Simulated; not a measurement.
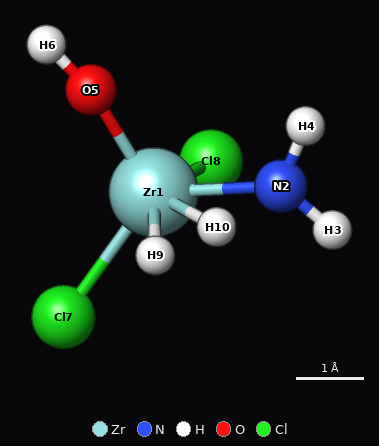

*The structure as given in the input (ball-and-stick view, seen at a tilt; atoms are numbered from 1 in the order of the input). Sticks mark near contacts.*

Bond lengths as drawn: Cl–Zr 2.37 to 2.39 Å, H–N 1.02 Å, H–O 0.96 Å, H–Zr 2.07 Å, N–Zr 2.17 Å and O–Zr 1.89 Å.

Molecular dynamics of ZrNH5Cl2O (part 1 of 3)

ZrNH5Cl2O, computed with RKS PBE0/def2-SVP.

It belongs to a series of runs on one base structure; here: dynamics from the highest image of the converged band. Figures and captions count atoms from 1; the log counts them from 0 in places.

Input file
```yaml
crystal:
  periodic: [false, false, false]
  atoms:
    - { symbol: Zr, position_ang: [-0.0211, 0.131771, 0.154142] }
    - { symbol: "N", position_ang: [0.267834, 0.192663, 2.306071] }
    - { symbol: H, position_ang: [-0.452943, 0.401772, 2.99409] }
    - { symbol: H, position_ang: [0.988687, -0.386667, 2.734673] }
    - { symbol: O, position_ang: [1.65239, -0.398969, -0.541042] }
    - { symbol: H, position_ang: [2.361764, -0.652182, -1.13415] }
    - { symbol: Cl, position_ang: [-1.319817, 1.529501, -1.257298] }
    - { symbol: Cl, position_ang: [-1.45026, -1.777612, 0.144625] }
    - { symbol: H, position_ang: [0.619861, 1.956905, 0.879594] }
    - { symbol: H, position_ang: [0.621684, 1.356517, 1.698393] }
basis:
  gaussian: { orbitals: def2-SVP }
hamiltonian:
  xc: pbe0
md:
  timestep: 0.5
  n_steps: 200
  ensemble: nve
  temperature: 300.0
  initial_velocities: maxwell_boltzmann
  seed: 10505
```

Run on 4 threads of Arm Neoverse V2, 24 GiB of memory available, shared host.

Run as:
```bash
dft run input.yaml --threads 4 --pin off --max-ram 5120MiB --backend cpu --events-out ev --progress --plain --runs-dir out
```

What the program printed
```
Engine: dft, aarch64-unknown-linux-gnu
Functional definition: PBE0
  parameter a = 0.25
  parameter kappa = 0.804
  parameter beta = 0.06672455060314922
  exchange = (1 - a)*pbe_x(kappa = kappa, mu = beta*pi^2/3) + a*exact_x
  correlation = pbe_c(beta = beta)
1271 factors; integrals over basis functions are off by at most 3.2e-4 eV
mean field evaluation 1: about -29917.3344 eV, gradient 7.1e1 eV
mean field evaluation 2: about -29872.9175 eV, gradient 1.6e2 eV
mean field evaluation 4: about -29926.5291 eV, gradient 1.1e1 eV
mean field evaluation 8: about -29926.8582 eV, gradient 4.1e-1 eV
mean field evaluation 16: about -29926.8587 eV, gradient 5.3e-5 eV
mean field -29926.85866356 eV, -1099.7917707325 hartree, gradient 5.3e-5 eV, S^2 0.000000; 0 other end points of the search recorded, 0 dependent functions left out
the calculation of the forces begins
reference -29926.85873393 eV, -1099.7917733184 hartree; 33, 33 occupied and 87, 87 virtual orbitals, 1271 factors
md step     0: t =     0.00 fs  T =   300.0 K  F+E_penalty+E_count = -29926.85866356 eV  E_kin = 0.310224 eV  conserved = -29926.54843956 eV  (29 SCF iters)
these checks for a lower state are left out or cut short: starts, cluster_reference, orbital_swaps, neighbouring_geometries, increment
1271 factors; integrals over basis functions are off by at most 3.2e-4 eV
mean field -29926.85633096 eV, -1099.7916850109 hartree, gradient 1.6e-5 eV, S^2 0.000000; 0 other end points of the search recorded, 0 dependent functions left out
the calculation of the forces begins
reference -29926.85640131 eV, -1099.7916875962 hartree; 33, 33 occupied and 87, 87 virtual orbitals, 1271 factors
md step     1: t =     0.50 fs  T =   297.8 K  F+E_penalty+E_count = -29926.85633096 eV  E_kin = 0.307926 eV  conserved = -29926.54840461 eV  (34 SCF iters)
[... from here on the SCF iterations and repeated set-up lines of each step are left out, up to the last step ...]
md step     2: t =     1.00 fs  T =   292.1 K  F+E_penalty+E_count = -29926.85036279 eV  E_kin = 0.302048 eV  conserved = -29926.54831479 eV  (34 SCF iters)
md step     3: t =     1.50 fs  T =   284.3 K  F+E_penalty+E_count = -29926.84218185 eV  E_kin = 0.293969 eV  conserved = -29926.54821294 eV  (34 SCF iters)
md step     4: t =     2.00 fs  T =   275.9 K  F+E_penalty+E_count = -29926.83341886 eV  E_kin = 0.285278 eV  conserved = -29926.54814081 eV  (34 SCF iters)
md step     5: t =     2.50 fs  T =   268.0 K  F+E_penalty+E_count = -29926.82526267 eV  E_kin = 0.277141 eV  conserved = -29926.54812208 eV  (34 SCF iters)
md step     6: t =     3.00 fs  T =   261.0 K  F+E_penalty+E_count = -29926.81807657 eV  E_kin = 0.269919 eV  conserved = -29926.54815728 eV  (34 SCF iters)
md step     7: t =     3.50 fs  T =   254.5 K  F+E_penalty+E_count = -29926.81138784 eV  E_kin = 0.263164 eV  conserved = -29926.54822410 eV  (34 SCF iters)
md step     8: t =     4.00 fs  T =   247.5 K  F+E_penalty+E_count = -29926.80423342 eV  E_kin = 0.255947 eV  conserved = -29926.54828681 eV  (34 SCF iters)
md step     9: t =     4.50 fs  T =   239.3 K  F+E_penalty+E_count = -29926.79572659 eV  E_kin = 0.247419 eV  conserved = -29926.54830770 eV  (34 SCF iters)
md step    10: t =     5.00 fs  T =   229.6 K  F+E_penalty+E_count = -29926.78564638 eV  E_kin = 0.237384 eV  conserved = -29926.54826256 eV  (33 SCF iters)
md step    11: t =     5.50 fs  T =   219.2 K  F+E_penalty+E_count = -29926.77480670 eV  E_kin = 0.226652 eV  conserved = -29926.54815491 eV  (33 SCF iters)
md step    12: t =     6.00 fs  T =   209.8 K  F+E_penalty+E_count = -29926.76498549 eV  E_kin = 0.216962 eV  conserved = -29926.54802342 eV  (33 SCF iters)
md step    13: t =     6.50 fs  T =   203.5 K  F+E_penalty+E_count = -29926.75832464 eV  E_kin = 0.210395 eV  conserved = -29926.54792914 eV  (33 SCF iters)
md step    14: t =     7.00 fs  T =   201.6 K  F+E_penalty+E_count = -29926.75639138 eV  E_kin = 0.208464 eV  conserved = -29926.54792705 eV  (33 SCF iters)
md step    15: t =     7.50 fs  T =   204.4 K  F+E_penalty+E_count = -29926.75935183 eV  E_kin = 0.211319 eV  conserved = -29926.54803283 eV  (33 SCF iters)
md step    16: t =     8.00 fs  T =   210.4 K  F+E_penalty+E_count = -29926.76574470 eV  E_kin = 0.217534 eV  conserved = -29926.54821114 eV  (33 SCF iters)
md step    17: t =     8.50 fs  T =   217.2 K  F+E_penalty+E_count = -29926.77302495 eV  E_kin = 0.224631 eV  conserved = -29926.54839408 eV  (30 SCF iters)
md step    18: t =     9.00 fs  T =   222.5 K  F+E_penalty+E_count = -29926.77859980 eV  E_kin = 0.230084 eV  conserved = -29926.54851546 eV  (33 SCF iters)
md step    19: t =     9.50 fs  T =   224.6 K  F+E_penalty+E_count = -29926.78084154 eV  E_kin = 0.232305 eV  conserved = -29926.54853674 eV  (33 SCF iters)
md step    20: t =    10.00 fs  T =   223.6 K  F+E_penalty+E_count = -29926.77966595 eV  E_kin = 0.231210 eV  conserved = -29926.54845622 eV  (33 SCF iters)
md step    21: t =    10.50 fs  T =   220.7 K  F+E_penalty+E_count = -29926.77652917 eV  E_kin = 0.228224 eV  conserved = -29926.54830529 eV  (33 SCF iters)
md step    22: t =    11.00 fs  T =   218.3 K  F+E_penalty+E_count = -29926.77390451 eV  E_kin = 0.225765 eV  conserved = -29926.54813938 eV  (33 SCF iters)
md step    23: t =    11.50 fs  T =   218.9 K  F+E_penalty+E_count = -29926.77439944 eV  E_kin = 0.226376 eV  conserved = -29926.54802388 eV  (34 SCF iters)
md step    24: t =    12.00 fs  T =   224.1 K  F+E_penalty+E_count = -29926.77975723 eV  E_kin = 0.231747 eV  conserved = -29926.54801068 eV  (33 SCF iters)
md step    25: t =    12.50 fs  T =   234.0 K  F+E_penalty+E_count = -29926.79010927 eV  E_kin = 0.241999 eV  conserved = -29926.54810997 eV  (33 SCF iters)
md step    26: t =    13.00 fs  T =   247.2 K  F+E_penalty+E_count = -29926.80387918 eV  E_kin = 0.255603 eV  conserved = -29926.54827592 eV  (33 SCF iters)
md step    27: t =    13.50 fs  T =   261.2 K  F+E_penalty+E_count = -29926.81851235 eV  E_kin = 0.270087 eV  conserved = -29926.54842514 eV  (33 SCF iters)
md step    28: t =    14.00 fs  T =   273.9 K  F+E_penalty+E_count = -29926.83174886 eV  E_kin = 0.283270 eV  conserved = -29926.54847923 eV  (33 SCF iters)
md step    29: t =    14.50 fs  T =   284.7 K  F+E_penalty+E_count = -29926.84280559 eV  E_kin = 0.294400 eV  conserved = -29926.54840553 eV  (33 SCF iters)
md step    30: t =    15.00 fs  T =   294.6 K  F+E_penalty+E_count = -29926.85285592 eV  E_kin = 0.304622 eV  conserved = -29926.54823422 eV  (33 SCF iters)
md step    31: t =    15.50 fs  T =   306.1 K  F+E_penalty+E_count = -29926.86456875 eV  E_kin = 0.316528 eV  conserved = -29926.54804053 eV  (33 SCF iters)
md step    32: t =    16.00 fs  T =   322.1 K  F+E_penalty+E_count = -29926.88096590 eV  E_kin = 0.333059 eV  conserved = -29926.54790653 eV  (33 SCF iters)
md step    33: t =    16.50 fs  T =   344.6 K  F+E_penalty+E_count = -29926.90417770 eV  E_kin = 0.356295 eV  conserved = -29926.54788268 eV  (33 SCF iters)
md step    34: t =    17.00 fs  T =   374.0 K  F+E_penalty+E_count = -29926.93467252 eV  E_kin = 0.386702 eV  conserved = -29926.54797086 eV  (33 SCF iters)
md step    35: t =    17.50 fs  T =   409.1 K  F+E_penalty+E_count = -29926.97121021 eV  E_kin = 0.423072 eV  conserved = -29926.54813815 eV  (33 SCF iters)
md step    36: t =    18.00 fs  T =   447.7 K  F+E_penalty+E_count = -29927.01133851 eV  E_kin = 0.462995 eV  conserved = -29926.54834314 eV  (30 SCF iters)
md step    37: t =    18.50 fs  T =   486.9 K  F+E_penalty+E_count = -29927.05203964 eV  E_kin = 0.503485 eV  conserved = -29926.54855437 eV  (33 SCF iters)
md step    38: t =    19.00 fs  T =   523.7 K  F+E_penalty+E_count = -29927.09025001 eV  E_kin = 0.541502 eV  conserved = -29926.54874799 eV  (33 SCF iters)
md step    39: t =    19.50 fs  T =   555.5 K  F+E_penalty+E_count = -29927.12327819 eV  E_kin = 0.574388 eV  conserved = -29926.54889065 eV  (33 SCF iters)
md step    40: t =    20.00 fs  T =   580.6 K  F+E_penalty+E_count = -29927.14934743 eV  E_kin = 0.600417 eV  conserved = -29926.54893019 eV  (33 SCF iters)
md step    41: t =    20.50 fs  T =   599.1 K  F+E_penalty+E_count = -29927.16836059 eV  E_kin = 0.619542 eV  conserved = -29926.54881852 eV  (33 SCF iters)
md step    42: t =    21.00 fs  T =   613.1 K  F+E_penalty+E_count = -29927.18252267 eV  E_kin = 0.633956 eV  conserved = -29926.54856660 eV  (33 SCF iters)
md step    43: t =    21.50 fs  T =   626.4 K  F+E_penalty+E_count = -29927.19602107 eV  E_kin = 0.647731 eV  conserved = -29926.54828977 eV  (33 SCF iters)
md step    44: t =    22.00 fs  T =   643.1 K  F+E_penalty+E_count = -29927.21319198 eV  E_kin = 0.665023 eV  conserved = -29926.54816906 eV  (33 SCF iters)
md step    45: t =    22.50 fs  T =   664.8 K  F+E_penalty+E_count = -29927.23581710 eV  E_kin = 0.687496 eV  conserved = -29926.54832105 eV  (33 SCF iters)
md step    46: t =    23.00 fs  T =   689.3 K  F+E_penalty+E_count = -29927.26145690 eV  E_kin = 0.712772 eV  conserved = -29926.54868474 eV  (33 SCF iters)
md step    47: t =    23.50 fs  T =   711.1 K  F+E_penalty+E_count = -29927.28441850 eV  E_kin = 0.735369 eV  conserved = -29926.54904983 eV  (33 SCF iters)
md step    48: t =    24.00 fs  T =   725.0 K  F+E_penalty+E_count = -29927.29892732 eV  E_kin = 0.749720 eV  conserved = -29926.54920696 eV  (33 SCF iters)
md step    49: t =    24.50 fs  T =   728.4 K  F+E_penalty+E_count = -29927.30232601 eV  E_kin = 0.753247 eV  conserved = -29926.54907880 eV  (33 SCF iters)
md step    50: t =    25.00 fs  T =   723.0 K  F+E_penalty+E_count = -29927.29633816 eV  E_kin = 0.747597 eV  conserved = -29926.54874098 eV  (33 SCF iters)
md step    51: t =    25.50 fs  T =   713.3 K  F+E_penalty+E_count = -29927.28600949 eV  E_kin = 0.737658 eV  conserved = -29926.54835175 eV  (34 SCF iters)
md step    52: t =    26.00 fs  T =   705.2 K  F+E_penalty+E_count = -29927.27731993 eV  E_kin = 0.729260 eV  conserved = -29926.54806018 eV  (33 SCF iters)
md step    53: t =    26.50 fs  T =   703.0 K  F+E_penalty+E_count = -29927.27486130 eV  E_kin = 0.726916 eV  conserved = -29926.54794508 eV  (33 SCF iters)
md step    54: t =    27.00 fs  T =   708.4 K  F+E_penalty+E_count = -29927.28054399 eV  E_kin = 0.732540 eV  conserved = -29926.54800403 eV  (33 SCF iters)
md step    55: t =    27.50 fs  T =   720.8 K  F+E_penalty+E_count = -29927.29352775 eV  E_kin = 0.745342 eV  conserved = -29926.54818573 eV  (30 SCF iters)
md step    56: t =    28.00 fs  T =   737.4 K  F+E_penalty+E_count = -29927.31096788 eV  E_kin = 0.762545 eV  conserved = -29926.54842281 eV  (33 SCF iters)
md step    57: t =    28.50 fs  T =   754.7 K  F+E_penalty+E_count = -29927.32908346 eV  E_kin = 0.780439 eV  conserved = -29926.54864453 eV  (33 SCF iters)
md step    58: t =    29.00 fs  T =   769.3 K  F+E_penalty+E_count = -29927.34431115 eV  E_kin = 0.795534 eV  conserved = -29926.54877676 eV  (33 SCF iters)
md step    59: t =    29.50 fs  T =   779.2 K  F+E_penalty+E_count = -29927.35448907 eV  E_kin = 0.805734 eV  conserved = -29926.54875472 eV  (35 SCF iters)
md step    60: t =    30.00 fs  T =   784.5 K  F+E_penalty+E_count = -29927.35982225 eV  E_kin = 0.811254 eV  conserved = -29926.54856836 eV  (34 SCF iters)
md step    61: t =    30.50 fs  T =   787.8 K  F+E_penalty+E_count = -29927.36296095 eV  E_kin = 0.814648 eV  conserved = -29926.54831253 eV  (35 SCF iters)
md step    62: t =    31.00 fs  T =   792.4 K  F+E_penalty+E_count = -29927.36753207 eV  E_kin = 0.819362 eV  conserved = -29926.54816957 eV  (34 SCF iters)
md step    63: t =    31.50 fs  T =   799.9 K  F+E_penalty+E_count = -29927.37547025 eV  E_kin = 0.827183 eV  conserved = -29926.54828764 eV  (35 SCF iters)
md step    64: t =    32.00 fs  T =   808.7 K  F+E_penalty+E_count = -29927.38493389 eV  E_kin = 0.836293 eV  conserved = -29926.54864102 eV  (35 SCF iters)
md step    65: t =    32.50 fs  T =   814.0 K  F+E_penalty+E_count = -29927.39074364 eV  E_kin = 0.841718 eV  conserved = -29926.54902602 eV  (34 SCF iters)
md step    66: t =    33.00 fs  T =   810.5 K  F+E_penalty+E_count = -29927.38736897 eV  E_kin = 0.838158 eV  conserved = -29926.54921079 eV  (35 SCF iters)
md step    67: t =    33.50 fs  T =   796.1 K  F+E_penalty+E_count = -29927.37231887 eV  E_kin = 0.823222 eV  conserved = -29926.54909684 eV  (35 SCF iters)
md step    68: t =    34.00 fs  T =   772.5 K  F+E_penalty+E_count = -29927.34759411 eV  E_kin = 0.798832 eV  conserved = -29926.54876238 eV  (35 SCF iters)
md step    69: t =    34.50 fs  T =   744.8 K  F+E_penalty+E_count = -29927.31853512 eV  E_kin = 0.770152 eV  conserved = -29926.54838282 eV  (34 SCF iters)
md step    70: t =    35.00 fs  T =   718.6 K  F+E_penalty+E_count = -29927.29118039 eV  E_kin = 0.743065 eV  conserved = -29926.54811549 eV  (35 SCF iters)
md step    71: t =    35.50 fs  T =   698.0 K  F+E_penalty+E_count = -29927.26984770 eV  E_kin = 0.721821 eV  conserved = -29926.54802643 eV  (35 SCF iters)
md step    72: t =    36.00 fs  T =   684.6 K  F+E_penalty+E_count = -29927.25605755 eV  E_kin = 0.707965 eV  conserved = -29926.54809268 eV  (34 SCF iters)
md step    73: t =    36.50 fs  T =   677.5 K  F+E_penalty+E_count = -29927.24882536 eV  E_kin = 0.700575 eV  conserved = -29926.54825021 eV  (31 SCF iters)
md step    74: t =    37.00 fs  T =   674.2 K  F+E_penalty+E_count = -29927.24562722 eV  E_kin = 0.697185 eV  conserved = -29926.54844270 eV  (35 SCF iters)
md step    75: t =    37.50 fs  T =   671.8 K  F+E_penalty+E_count = -29927.24334729 eV  E_kin = 0.694720 eV  conserved = -29926.54862690 eV  (35 SCF iters)
md step    76: t =    38.00 fs  T =   667.5 K  F+E_penalty+E_count = -29927.23904071 eV  E_kin = 0.690282 eV  conserved = -29926.54875854 eV  (35 SCF iters)
md step    77: t =    38.50 fs  T =   659.5 K  F+E_penalty+E_count = -29927.23071084 eV  E_kin = 0.681933 eV  conserved = -29926.54877756 eV  (35 SCF iters)
md step    78: t =    39.00 fs  T =   647.5 K  F+E_penalty+E_count = -29927.21823961 eV  E_kin = 0.669606 eV  conserved = -29926.54863321 eV  (35 SCF iters)
md step    79: t =    39.50 fs  T =   634.1 K  F+E_penalty+E_count = -29927.20407752 eV  E_kin = 0.655735 eV  conserved = -29926.54834292 eV  (35 SCF iters)
md step    80: t =    40.00 fs  T =   623.5 K  F+E_penalty+E_count = -29927.19283493 eV  E_kin = 0.644797 eV  conserved = -29926.54803765 eV  (35 SCF iters)
md step    81: t =    40.50 fs  T =   620.1 K  F+E_penalty+E_count = -29927.18919728 eV  E_kin = 0.641281 eV  conserved = -29926.54791626 eV  (35 SCF iters)
md step    82: t =    41.00 fs  T =   625.5 K  F+E_penalty+E_count = -29927.19491828 eV  E_kin = 0.646813 eV  conserved = -29926.54810542 eV  (35 SCF iters)
md step    83: t =    41.50 fs  T =   636.7 K  F+E_penalty+E_count = -29927.20696952 eV  E_kin = 0.658431 eV  conserved = -29926.54853886 eV  (35 SCF iters)
md step    84: t =    42.00 fs  T =   647.5 K  F+E_penalty+E_count = -29927.21855269 eV  E_kin = 0.669562 eV  conserved = -29926.54899118 eV  (35 SCF iters)
md step    85: t =    42.50 fs  T =   651.1 K  F+E_penalty+E_count = -29927.22248443 eV  E_kin = 0.673248 eV  conserved = -29926.54923662 eV  (34 SCF iters)
md step    86: t =    43.00 fs  T =   643.5 K  F+E_penalty+E_count = -29927.21465349 eV  E_kin = 0.665470 eV  conserved = -29926.54918365 eV  (35 SCF iters)
md step    87: t =    43.50 fs  T =   625.3 K  F+E_penalty+E_count = -29927.19552295 eV  E_kin = 0.646629 eV  conserved = -29926.54889439 eV  (34 SCF iters)
md step    88: t =    44.00 fs  T =   600.3 K  F+E_penalty+E_count = -29927.16929616 eV  E_kin = 0.620780 eV  conserved = -29926.54851589 eV  (35 SCF iters)
md step    89: t =    44.50 fs  T =   574.0 K  F+E_penalty+E_count = -29927.14171741 eV  E_kin = 0.593525 eV  conserved = -29926.54819271 eV  (35 SCF iters)
md step    90: t =    45.00 fs  T =   551.0 K  F+E_penalty+E_count = -29927.11782115 eV  E_kin = 0.569809 eV  conserved = -29926.54801196 eV  (34 SCF iters)
md step    91: t =    45.50 fs  T =   534.3 K  F+E_penalty+E_count = -29927.10051527 eV  E_kin = 0.552525 eV  conserved = -29926.54799026 eV  (31 SCF iters)
md step    92: t =    46.00 fs  T =   524.3 K  F+E_penalty+E_count = -29927.09022682 eV  E_kin = 0.542129 eV  conserved = -29926.54809749 eV  (35 SCF iters)
md step    93: t =    46.50 fs  T =   519.4 K  F+E_penalty+E_count = -29927.08533070 eV  E_kin = 0.537050 eV  conserved = -29926.54828025 eV  (33 SCF iters)
md step    94: t =    47.00 fs  T =   516.9 K  F+E_penalty+E_count = -29927.08299753 eV  E_kin = 0.534524 eV  conserved = -29926.54847403 eV  (34 SCF iters)
md step    95: t =    47.50 fs  T =   514.1 K  F+E_penalty+E_count = -29927.08025991 eV  E_kin = 0.531657 eV  conserved = -29926.54860303 eV  (33 SCF iters)
md step    96: t =    48.00 fs  T =   509.3 K  F+E_penalty+E_count = -29927.07523456 eV  E_kin = 0.526643 eV  conserved = -29926.54859146 eV  (33 SCF iters)
md step    97: t =    48.50 fs  T =   502.7 K  F+E_penalty+E_count = -29927.06826665 eV  E_kin = 0.519861 eV  conserved = -29926.54840569 eV  (33 SCF iters)
md step    98: t =    49.00 fs  T =   497.3 K  F+E_penalty+E_count = -29927.06235006 eV  E_kin = 0.514240 eV  conserved = -29926.54811047 eV  (33 SCF iters)
md step    99: t =    49.50 fs  T =   497.2 K  F+E_penalty+E_count = -29927.06203431 eV  E_kin = 0.514155 eV  conserved = -29926.54787964 eV  (33 SCF iters)
md step   100: t =    50.00 fs  T =   505.6 K  F+E_penalty+E_count = -29927.07077598 eV  E_kin = 0.522875 eV  conserved = -29926.54790054 eV  (33 SCF iters)
md step   101: t =    50.50 fs  T =   522.2 K  F+E_penalty+E_count = -29927.08819369 eV  E_kin = 0.539973 eV  conserved = -29926.54822067 eV  (33 SCF iters)
md step   102: t =    51.00 fs  T =   542.3 K  F+E_penalty+E_count = -29927.10943221 eV  E_kin = 0.560749 eV  conserved = -29926.54868321 eV  (33 SCF iters)
md step   103: t =    51.50 fs  T =   559.4 K  F+E_penalty+E_count = -29927.12750184 eV  E_kin = 0.578464 eV  conserved = -29926.54903750 eV  (33 SCF iters)
md step   104: t =    52.00 fs  T =   568.5 K  F+E_penalty+E_count = -29927.13700576 eV  E_kin = 0.587888 eV  conserved = -29926.54911820 eV  (34 SCF iters)
md step   105: t =    52.50 fs  T =   568.3 K  F+E_penalty+E_count = -29927.13664142 eV  E_kin = 0.587703 eV  conserved = -29926.54893830 eV  (33 SCF iters)
md step   106: t =    53.00 fs  T =   561.3 K  F+E_penalty+E_count = -29927.12907035 eV  E_kin = 0.580426 eV  conserved = -29926.54864462 eV  (34 SCF iters)
```

The PBE0/def2-SVP dynamics run behind this (10 atoms in its input) needed 8 min of wall time on 4 threads of Arm Neoverse V2. The machine was shared, and the program was a development build.
